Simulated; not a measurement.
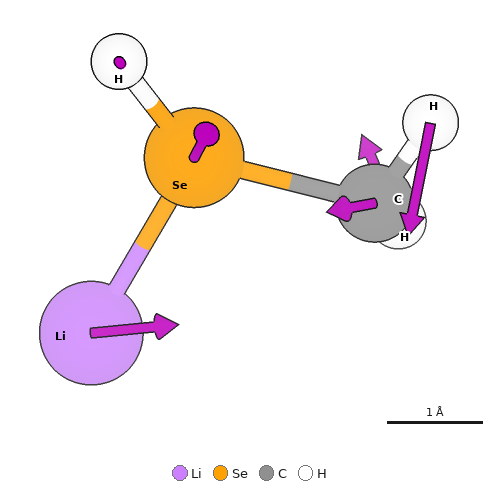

This is a relaxation of CH3LiSe. The starting structure is drawn; purple arrows show the displacements, at their true length. The two geometries are superimposed by the best rigid fit.

The picture is a ball-and-stick view, seen at a tilt.

Computed with an electronic-structure code, RKS PBE-D4/def2-SVP.

Input
```yaml
crystal:
  periodic: [false, false, false]
  atoms:
    - {symbol: Li, position_ang: [-0.915324, -2.309367, 0.993943]}
    - {symbol: Se, position_ang: [-1.315120, -0.521449, -0.346637]}
    - {symbol: C, position_ang: [0.331565, 0.546920, -0.176265]}
    - {symbol: H, position_ang: [1.198021, -0.010932, -0.528556]}
    - {symbol: H, position_ang: [0.211433, 1.433634, -0.796921]}
    - {symbol: H, position_ang: [-2.736127, -0.269447, -0.790860]}
basis:
  gaussian: {orbitals: def2-SVP}
hamiltonian: {xc: pbe, dispersion: d4}
relax: {f_tol: 0.03, max_steps: 250}
```

Launched with:
```bash
dft run in.yaml --threads 2 --pin off --events-out ev --progress --plain --max-ram 4352MiB
```

**What did the optimiser do to the structure, and how much energy did it gain?**

The largest move after the best rigid fit is that of H5, 1.23 Å. By element the largest moves are H 1.23 Å, Li 0.99 Å, Se 0.94 Å, C 0.62 Å. Among the contacts that change: Li1–C3 3.329 → 1.938 Å, Li1–Se2 2.270 → 2.484 Å, Se2–C3 1.970 → 2.053 Å, C3–H5 1.089 → 1.118 Å. New bonds form, among them: Li1–C3 (3.33 → 1.94 Å). Bond angles that change, for instance: Li1–Se2–C3 103.2° → 49.5°, C3–Se2–H6 136.2° → 96.3°, Li1–Se2–H6 118.1° → 85.9°. The energy falls by 2.515 eV in 21 accepted moves (23 points after the start). Largest force component: 1.3 eV/Å at the start, 0.017 eV/Å at the end. The line search rejected the trial steps at points 15, 20 of the run, counted from 0. The run took 15 s on 2 threads of Intel Xeon 6975P-C, on a shared host.
